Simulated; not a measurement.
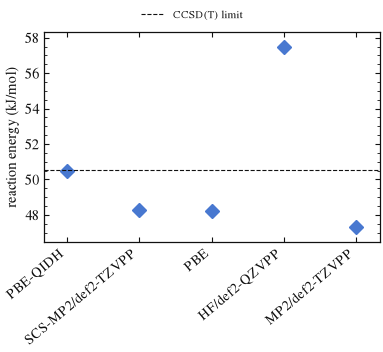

Electronic reaction energy of GaH₂SeF ([F][GaH][SeH]) + GeH₂Cl₂ ([Cl][GeH2][Cl]) → GeH₂SeCl₂ ([Cl][GeH]([Cl])[SeH]) + GaH₂F ([F][GaH2]) (SMILES in brackets) at several levels (functionals in def2-TZVPP unless a basis is named), isolated molecules at PBE0-D4 triple-zeta geometries, minima by their frequencies, no zero-point or thermal terms. The line is frozen-core CCSD(T) at the basis limit (MP2 extrapolated from triple and quadruple zeta, plus CCSD(T) less MP2 in a smaller set). PBE-QIDH holds a correlation term that converges slowly with the basis, so part of the distance to the limit is basis error. No dispersion term is added to PBE-QIDH. The distance of SCS-MP2/def2-TZVPP and MP2/def2-TZVPP to the limit includes basis error.

What do zero-point energy and temperature add?

Zero-point change −4.6 kJ/mol; at 298.15 K and 1 bar the CCSD(T) limit plus thermal terms gives an enthalpy of reaction of 47.8 and a free energy of 47.0 kJ/mol (harmonic PBE0-D4 modes, ideal gas).

Give the values.

```tsv
level	kJ/mol	less CCSD(T) limit
PBE-QIDH	50.5	0.0
SCS-MP2/def2-TZVPP	48.3	−2.2
PBE	48.2	−2.3
HF/def2-QZVPP	57.5	7.0
MP2/def2-TZVPP	47.3	−3.2
CCSD(T) limit	50.5	0.0
```

Known limits of this run: no scalar relativity up to krypton; outer-core shells are correlated without core-valence functions, which makes the correlated values less sure.
